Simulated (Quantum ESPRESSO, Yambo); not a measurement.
# Beyond one shot: CaCl2 (1T monolayer), part 2 of 2

How far does self-consistency move the gap of CaCl2 (1T monolayer)?

Quantum ESPRESSO 7.5 and Yambo 5.3.0; PBE and many-body steps on it, plane waves. Known limits of the many-body steps: not at the basis limit.

So far. Step 4 (G0W0): The gap on the mesh goes from 5.81 eV to 9.55 eV, a correction of +3.74 eV. Step 5 (evGW0, cycle 1): Against G0W0 in Yambo (6×6×1 mesh, 74 bands, screening to 74.8 eV, Godby-Needs plasmon pole), the gap moves by +0.382 eV.

## 6. evGW0, cycle 2

Level of this step: evGW0 on PBE, plane waves, norm-conserving pseudopotentials (Yambo).

The corrected levels of the last cycle go back in.

gw3.in reads:

```
HF_and_locXC
gw0
dyson
ppa
em1d
rim_cut
rim_w
RandQpts= 3000000
RandGvec= 100 RL
CUTGeo= "slab z"
RandGvecW= 9 RL
EXXRLvcs= 56 Ry
VXCRLvcs= 224 Ry
Chimod= "HARTREE"
% BndsRnXp
 1 | 74 |
%
NGsBlkXp= 5.5 Ry
% LongDrXp
 1 | 1 | 0 |
%
% GbndRnge
 1 | 74 |
%
DysSolver= "n"
ExtendOut
PPAPntXp= 27.21138 eV
% QPkrange
 1 | 7 | 7 | 17 |
%
GfnQPdb= "E < ./gw2_fix/ndb.QP"
```

Command:

```sh
OMP_NUM_THREADS=1 mpirun -n 4 yambo -F gw3.in -J gw3,gw1_W -C gw3 > gw3.log
```

Log:

```text
 Yambo, version 5.3.0

 [02] CORE Variables Setup
 =========================

  [... cell, symmetries and grids as in the set-up ...]

  [02.05] Energies & Occupations
  ==============================

  [X] === General ===
  [X] Electronic Temperature                        :  0.000000  0.000000 [eV K]
  [X] Bosonic    Temperature                        :  0.000000  0.000000 [eV K]
  [X] Finite Temperature mode                       : no
  [X] El. density                                   :  0.10829E+24 [cm-3]
[...]
Sx RL components                                 :  10639

  QP @ state[ 1 ] K range                          :   1   7
  QP @ state[ 1 ] b range                          :   7  17
  GF energies kind                                 : Perdew, Burke & Ernzerhof(X)+Perdew, Burke & Ernzerhof(C)+ E < ./gw1/ndb.QP + @E Fit+ E < ./gw2_fix/
  GF WF`s kind                                     : Perdew, Burke & Ernzerhof(X)+Perdew, Burke & Ernzerhof(C)
  Xs energies kind                                 : Perdew, Burke & Ernzerhof(X)+Perdew, Burke & Ernzerhof(C)
  Xs WF`s kind                                     : Perdew, Burke & Ernzerhof(X)+Perdew, Burke & Ernzerhof(C)

 [16] Game Over & Game summary
```

This step gave:

- quasiparticle gap on the mesh: 9.965 eV
- gap of the density functional on the mesh: 5.811 eV
- k of the valence top: 0, 0.1667, 0
- k of the conduction bottom: 0, 0, 0
- least direct quasiparticle gap on the computed points: 10.06 eV

Against the cycle before, the gap moves by +0.037 eV.

The program's own table gives 10.248 eV, which is too large where the input levels are shifted: this version takes Σc at the unshifted level E₀, yet steps from the shifted one. The value above is the Newton step from E₀, E₀ + Z(Σc + Σx − Vxc), rebuilt from the printed columns.

## 7. evGW0, cycle 3

gw4.in, as its differences from gw3.in of step 6:

```diff
@@ -30,2 +30,2 @@
 %
-GfnQPdb= "E < ./gw2_fix/ndb.QP"
+GfnQPdb= "E < ./gw3_fix/ndb.QP"
```

Command:

```sh
OMP_NUM_THREADS=1 mpirun -n 4 yambo -F gw4.in -J gw4,gw1_W -C gw4 > gw4.log
```

Log:

```text
 Yambo, version 5.3.0

 [02] CORE Variables Setup
 =========================

  [... cell, symmetries and grids as in the set-up ...]

  [02.05] Energies & Occupations
  ==============================

  [X] === General ===
  [X] Electronic Temperature                        :  0.000000  0.000000 [eV K]
  [X] Bosonic    Temperature                        :  0.000000  0.000000 [eV K]
  [X] Finite Temperature mode                       : no
  [X] El. density                                   :  0.10829E+24 [cm-3]
[...]
Sx RL components                                 :  10639

  QP @ state[ 1 ] K range                          :   1   7
  QP @ state[ 1 ] b range                          :   7  17
  GF energies kind                                 : Perdew, Burke & Ernzerhof(X)+Perdew, Burke & Ernzerhof(C)+ E < ./gw1/ndb.QP + @E Fit+ E < ./gw2_fix/
  GF WF`s kind                                     : Perdew, Burke & Ernzerhof(X)+Perdew, Burke & Ernzerhof(C)
  Xs energies kind                                 : Perdew, Burke & Ernzerhof(X)+Perdew, Burke & Ernzerhof(C)
  Xs WF`s kind                                     : Perdew, Burke & Ernzerhof(X)+Perdew, Burke & Ernzerhof(C)

 [16] Game Over & Game summary
```

Numbers from this step:

* quasiparticle gap on the mesh: 9.969 eV
* gap of the density functional on the mesh: 5.811 eV
* k of the valence top: 0, 0.1667, 0
* k of the conduction bottom: 0, 0, 0
* least direct quasiparticle gap on the computed points: 10.06 eV

Against the cycle before, the gap moves by +0.004 eV.

The program's own table gives 10.253 eV, which is too large where the input levels are shifted: this version takes Σc at the unshifted level E₀, yet steps from the shifted one. The value above is the Newton step from E₀, E₀ + Z(Σc + Σx − Vxc), rebuilt from the printed columns.

## 8. evGW, cycle 1

This step: evGW on PBE, plane waves, norm-conserving pseudopotentials.

gw5.in, as its differences from gw4.in of step 7:

```diff
@@ -30,2 +30,3 @@
 %
-GfnQPdb= "E < ./gw3_fix/ndb.QP"
+GfnQPdb= "E < ./gw1/ndb.QP"
+XfnQPdb= "E < ./gw1/ndb.QP"
```

Command:

```sh
OMP_NUM_THREADS=1 mpirun -n 4 yambo -F gw5.in -J gw5 -C gw5 > gw5.log
```

Log:

```text
 Yambo, version 5.3.0

 [02] CORE Variables Setup
 =========================

  [... cell, symmetries and grids as in the set-up ...]

  [02.05] Energies & Occupations
  ==============================

  [X] === General ===
  [X] Electronic Temperature                        :  0.000000  0.000000 [eV K]
  [X] Bosonic    Temperature                        :  0.000000  0.000000 [eV K]
  [X] Finite Temperature mode                       : no
  [X] El. density                                   :  0.10829E+24 [cm-3]
[...]
Sx RL components                                 :  10639

  QP @ state[ 1 ] K range                          :   1   7
  QP @ state[ 1 ] b range                          :   7  17
  GF energies kind                                 : Perdew, Burke & Ernzerhof(X)+Perdew, Burke & Ernzerhof(C)+ E < ./gw1/ndb.QP + @E Fit
  GF WF`s kind                                     : Perdew, Burke & Ernzerhof(X)+Perdew, Burke & Ernzerhof(C)
  Xs energies kind                                 : Perdew, Burke & Ernzerhof(X)+Perdew, Burke & Ernzerhof(C)
  Xs WF`s kind                                     : Perdew, Burke & Ernzerhof(X)+Perdew, Burke & Ernzerhof(C)

 [18] Game Over & Game summary
```

This step gave:

```
quasiparticle gap on the mesh                         : 10.85 eV
gap of the density functional on the mesh             : 5.811 eV
k of the valence top                                  : 0, 0.1667, 0
k of the conduction bottom                            : 0, 0, 0
least direct quasiparticle gap on the computed points : 10.93 eV
```

Against G0W0 in Yambo (6×6×1 mesh, 74 bands, screening to 74.8 eV, Godby-Needs plasmon pole), the gap moves by +1.301 eV.

The program's own table gives 11.032 eV, which is too large where the input levels are shifted: this version takes Σc at the unshifted level E₀, yet steps from the shifted one. The value above is the Newton step from E₀, E₀ + Z(Σc + Σx − Vxc), rebuilt from the printed columns.

## 9. evGW, cycle 2

gw6.in, as its differences from gw5.in of step 8:

```diff
@@ -30,3 +30,3 @@
 %
-GfnQPdb= "E < ./gw1/ndb.QP"
-XfnQPdb= "E < ./gw1/ndb.QP"
+GfnQPdb= "E < ./gw5_fix/ndb.QP"
+XfnQPdb= "E < ./gw5_fix/ndb.QP"
```

Command:

```sh
OMP_NUM_THREADS=1 mpirun -n 4 yambo -F gw6.in -J gw6 -C gw6 > gw6.log
```

Log:

```text
 Yambo, version 5.3.0

 [02] CORE Variables Setup
 =========================

  [... cell, symmetries and grids as in the set-up ...]

  [02.05] Energies & Occupations
  ==============================

  [X] === General ===
  [X] Electronic Temperature                        :  0.000000  0.000000 [eV K]
  [X] Bosonic    Temperature                        :  0.000000  0.000000 [eV K]
  [X] Finite Temperature mode                       : no
  [X] El. density                                   :  0.10829E+24 [cm-3]
[...]
Sx RL components                                 :  10639

  QP @ state[ 1 ] K range                          :   1   7
  QP @ state[ 1 ] b range                          :   7  17
  GF energies kind                                 : Perdew, Burke & Ernzerhof(X)+Perdew, Burke & Ernzerhof(C)+ E < ./gw1/ndb.QP + @E Fit+ E < ./gw5_fix/
  GF WF`s kind                                     : Perdew, Burke & Ernzerhof(X)+Perdew, Burke & Ernzerhof(C)
  Xs energies kind                                 : Perdew, Burke & Ernzerhof(X)+Perdew, Burke & Ernzerhof(C)
  Xs WF`s kind                                     : Perdew, Burke & Ernzerhof(X)+Perdew, Burke & Ernzerhof(C)

 [18] Game Over & Game summary
```

Numbers from this step:

```yaml
quasiparticle_gap_on_the_mesh: 11.12 eV
gap_of_the_density_functional_on_the_mesh: 5.811 eV
k_of_the_valence_top: 0, 0.1667, 0
k_of_the_conduction_bottom: 0, 0, 0
least_direct_quasiparticle_gap_on_the_computed_points: 11.21 eV
```

Against the cycle before, the gap moves by +0.276 eV.

The program's own table gives 11.335 eV, which is too large where the input levels are shifted: this version takes Σc at the unshifted level E₀, yet steps from the shifted one. The value above is the Newton step from E₀, E₀ + Z(Σc + Σx − Vxc), rebuilt from the printed columns.

## 10. evGW, cycle 3

gw7.in, as its differences from gw6.in of step 9:

```diff
@@ -30,3 +30,3 @@
 %
-GfnQPdb= "E < ./gw5_fix/ndb.QP"
-XfnQPdb= "E < ./gw5_fix/ndb.QP"
+GfnQPdb= "E < ./gw6_fix/ndb.QP"
+XfnQPdb= "E < ./gw6_fix/ndb.QP"
```

Command:

```sh
OMP_NUM_THREADS=1 mpirun -n 4 yambo -F gw7.in -J gw7 -C gw7 > gw7.log
```

Log:

```text
 Yambo, version 5.3.0

 [02] CORE Variables Setup
 =========================

  [... cell, symmetries and grids as in the set-up ...]

  [02.05] Energies & Occupations
  ==============================

  [X] === General ===
  [X] Electronic Temperature                        :  0.000000  0.000000 [eV K]
  [X] Bosonic    Temperature                        :  0.000000  0.000000 [eV K]
  [X] Finite Temperature mode                       : no
  [X] El. density                                   :  0.10829E+24 [cm-3]
[...]
Sx RL components                                 :  10639

  QP @ state[ 1 ] K range                          :   1   7
  QP @ state[ 1 ] b range                          :   7  17
  GF energies kind                                 : Perdew, Burke & Ernzerhof(X)+Perdew, Burke & Ernzerhof(C)+ E < ./gw1/ndb.QP + @E Fit+ E < ./gw5_fix/
  GF WF`s kind                                     : Perdew, Burke & Ernzerhof(X)+Perdew, Burke & Ernzerhof(C)
  Xs energies kind                                 : Perdew, Burke & Ernzerhof(X)+Perdew, Burke & Ernzerhof(C)
  Xs WF`s kind                                     : Perdew, Burke & Ernzerhof(X)+Perdew, Burke & Ernzerhof(C)

 [18] Game Over & Game summary
```

This step gave:

```
quasiparticle gap on the mesh                         : 11.17 eV
gap of the density functional on the mesh             : 5.811 eV
k of the valence top                                  : 0, 0.1667, 0
k of the conduction bottom                            : 0, 0, 0
least direct quasiparticle gap on the computed points : 11.26 eV
```

Against the cycle before, the gap moves by +0.049 eV.

The program's own table gives 11.389 eV, which is too large where the input levels are shifted: this version takes Σc at the unshifted level E₀, yet steps from the shifted one. The value above is the Newton step from E₀, E₀ + Z(Σc + Σx − Vxc), rebuilt from the printed columns.

## 11. evGW, cycle 4

gw8.in, as its differences from gw7.in of step 10:

```diff
@@ -30,3 +30,3 @@
 %
-GfnQPdb= "E < ./gw6_fix/ndb.QP"
-XfnQPdb= "E < ./gw6_fix/ndb.QP"
+GfnQPdb= "E < ./gw7_fix/ndb.QP"
+XfnQPdb= "E < ./gw7_fix/ndb.QP"
```

Command:

```sh
OMP_NUM_THREADS=1 mpirun -n 4 yambo -F gw8.in -J gw8 -C gw8 > gw8.log
```

Log:

```text
 Yambo, version 5.3.0

 [02] CORE Variables Setup
 =========================

  [... cell, symmetries and grids as in the set-up ...]

  [02.05] Energies & Occupations
  ==============================

  [X] === General ===
  [X] Electronic Temperature                        :  0.000000  0.000000 [eV K]
  [X] Bosonic    Temperature                        :  0.000000  0.000000 [eV K]
  [X] Finite Temperature mode                       : no
  [X] El. density                                   :  0.10829E+24 [cm-3]
[...]
Sx RL components                                 :  10639

  QP @ state[ 1 ] K range                          :   1   7
  QP @ state[ 1 ] b range                          :   7  17
  GF energies kind                                 : Perdew, Burke & Ernzerhof(X)+Perdew, Burke & Ernzerhof(C)+ E < ./gw1/ndb.QP + @E Fit+ E < ./gw5_fix/
  GF WF`s kind                                     : Perdew, Burke & Ernzerhof(X)+Perdew, Burke & Ernzerhof(C)
  Xs energies kind                                 : Perdew, Burke & Ernzerhof(X)+Perdew, Burke & Ernzerhof(C)
  Xs WF`s kind                                     : Perdew, Burke & Ernzerhof(X)+Perdew, Burke & Ernzerhof(C)

 [18] Game Over & Game summary
```

This step gave:

| Property | Result |
| --- | --- |
| quasiparticle gap on the mesh | 11.18 eV |
| gap of the density functional on the mesh | 5.811 eV |
| k of the valence top | 0, 0.1667, 0 |
| k of the conduction bottom | 0, 0, 0 |
| least direct quasiparticle gap on the computed points | 11.26 eV |

Against the cycle before, the gap moves by +0.008 eV.

The program's own table gives 11.398 eV, which is too large where the input levels are shifted: this version takes Σc at the unshifted level E₀, yet steps from the shifted one. The value above is the Newton step from E₀, E₀ + Z(Σc + Σx − Vxc), rebuilt from the printed columns.

## 12. Side by side

| run | mesh | bands | screening cutoff (eV) | DFT gap (eV) | gap on the mesh (eV) | direct (eV) |
| --- | --- | --- | --- | --- | --- | --- |
| G0W0 | 6×6×1 | 74 | 74.8 | 5.811 | 9.547 | 9.642 |
| evGW0, cycle 1 | 6×6×1 | 74 | 74.8 | 5.811 | 9.929 | 10.019 |
| evGW0, cycle 2 | 6×6×1 | 74 | 74.8 | 5.811 | 9.965 | 10.055 |
| evGW0, cycle 3 | 6×6×1 | 74 | 74.8 | 5.811 | 9.969 | 10.059 |
| evGW, cycle 1 | 6×6×1 | 74 | 74.8 | 5.811 | 10.847 | 10.932 |
| evGW, cycle 2 | 6×6×1 | 74 | 74.8 | 5.811 | 11.124 | 11.207 |
| evGW, cycle 3 | 6×6×1 | 74 | 74.8 | 5.811 | 11.173 | 11.256 |
| evGW, cycle 4 | 6×6×1 | 74 | 74.8 | 5.811 | 11.181 | 11.264 |

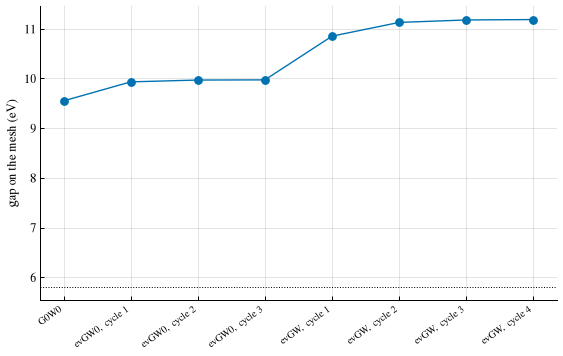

The gap through the cycles; the dotted line is the starting gap.

## 13. What came out

```json
{
 "G0W0": "9.547 eV",
 "evGW0, cycle 1": "9.929 eV",
 "evGW0, cycle 2": "9.965 eV",
 "evGW0, cycle 3": "9.969 eV",
 "evGW, cycle 1": "10.847 eV",
 "evGW, cycle 2": "11.124 eV",
 "evGW, cycle 3": "11.173 eV",
 "evGW, cycle 4": "11.181 eV",
 "known limits": "not at the basis limit"
}
```

**Reading.** evGW0 ends at 9.97 eV, +0.42 eV from G0W0, after 3 cycles; the last moved the gap by 0.004 eV. evGW ends at 11.18 eV, +1.63 eV from G0W0, after 4 cycles; the last moved the gap by 0.008 eV. Bands and cutoff are finite, so the gap is not at the basis limit. The miss can reach some tenths of an eV and take either sign; the mesh is an error of its own.

[Paths, hosts, dates, memory and timing lines, banners, echoed tables and standing remarks are left out of the program output.]

[Logs are printed without paths, hosts, clocks, repeated set-up lines and the standing remarks that a program may print on its own settings, such as how far it seeks lower states.]

[Runs of the session that timed out or met a known fault of the program may be left out.]

[Hosts, paths, dates, database ids (printed as entryN), source tags and the programs' standing remarks are cut or masked in the printed files.]
